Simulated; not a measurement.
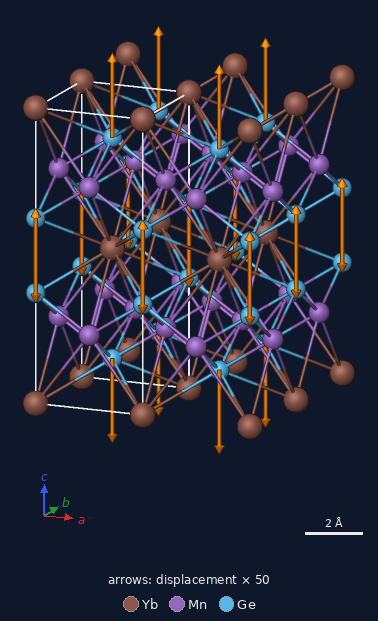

This is a relaxation of crystalline YbMn$_{2}$Ge$_{2}$ (a generated structure, set up in I4/mmm). The starting structure is drawn; orange arrows show the displacements (the part carried along by the change of the cell is left out), magnified 50 times.

Style: ball-and-stick. Shown: the conventional cell (2 times the calculation's cell), repeated 2 × 2 × 1 with one cell outlined, slightly off an axis. Lengths and directions refer to the drawn axes.

Level of theory: DFT PBE, scalar-relativistic, plane waves, PAW.

The input:
```yaml
crystal:
  lattice:
    - [-2.05057306, 2.05057306, 5.37006509]
    - [2.05057306, -2.05057306, 5.37006509]
    - [2.05057306, 2.05057306, -5.37006509]
  atoms:
    - { symbol: Yb, position: [0.0, 0.0, 0.0] }
    - { symbol: Mn, position: [0.75, 0.25, 0.5], spin: 2.42 }
    - { symbol: Mn, position: [0.25, 0.75, 0.5], spin: 2.42 }
    - { symbol: Ge, position: [0.374, 0.374, 0.0] }
    - { symbol: Ge, position: [0.626, 0.626, 0.0] }
basis:
  ecutwfc: 420
kpoints:
  mp_grid: { grid: [10, 10, 10] }
hamiltonian:
  xc: pbe
scf:
  occupations: { method: gaussian, width: 0.05 }
output:
  forces: true
  stress: true
  eigenvalues: true
  populations: true
  hubbard: { sites: [{ species: Yb, l: f }] }
magnetization:
  spin_polarized: true
relax:
  adjacent_minimum: "off"
  f_tol: 0.005
  max_steps: 80
  cell: { stress_tol: 0.05 }
```

Run as
```bash
dft run input.yaml --threads 8 --pin off --max-ram 14336MiB --backend cpu --events-out ev --progress --plain --runs-dir out
```

> Atoms of which element are displaced furthest, and by how much?

Germanium: up to 0.062 Å, against 0.000 Å for manganese.

> Describe the change and its energy.

The largest moves relative to the cell, 0.062 Å, are those of Ge4 and Ge5. Ge4 goes along +c. Mn and Yb stay in place. The volume changes by −6.1 %, with a = b 4.101 → 3.945 Å (−3.8 %), c 10.740 → 10.895 Å (+1.4 %). Near-neighbour distances that change, for instance: Yb1–Ge4 3.200 → 3.082 Å, Ge4–Ge5 2.707 → 2.622 Å, Mn2–Ge4 2.445 → 2.426 Å, Yb1–Mn2 3.378 → 3.363 Å. The space group stays I4/mmm (No. 139). The energy falls by 29.2 meV per atom in 3 accepted moves (4 points after the start). Largest force component: 0.25 eV/Å at the start, 0.00094 eV/Å at the end. Pressure: −4.70 GPa at the start and −0.01 GPa at the end. At 1 point the geometry stayed and the basis and grid were re-selected for the new cell (energy shift of 0.3 meV per atom at most each time). Cost: 81 s on 8 threads of Arm Neoverse V2, on a shared host, peak memory 1.1 GiB.

Limits of the set-up: 4f states are treated without a Hubbard U.
